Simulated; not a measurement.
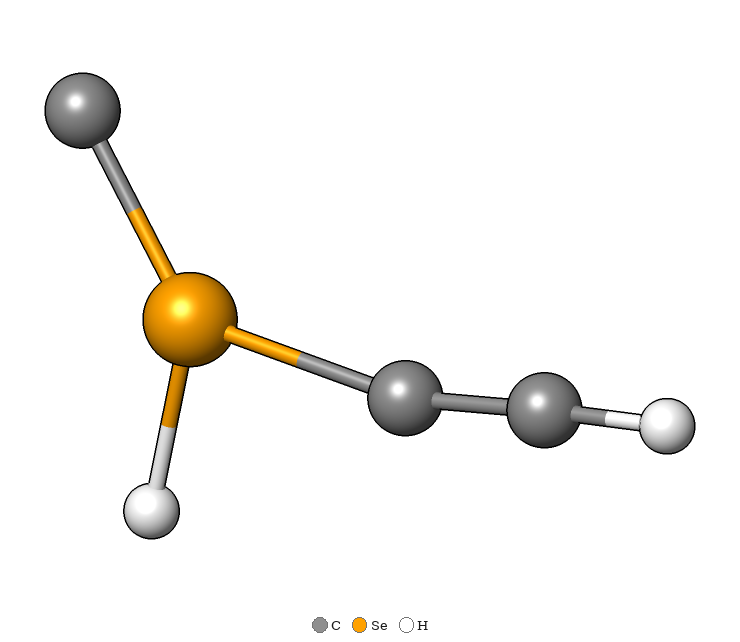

The geometry was computed by an optimisation with PBE-D4/def2-SVP. No frequency run is at hand to confirm it as a minimum. Properties computed with RKS PBE-D4/def2-SVP.

Give the dipole moment at this level.

Answer. 3.23 D.

Cost: the run behind this (6 atoms in its input) took 11 s on 2 threads of Arm Neoverse V1. The host was shared, and the program was a development build.
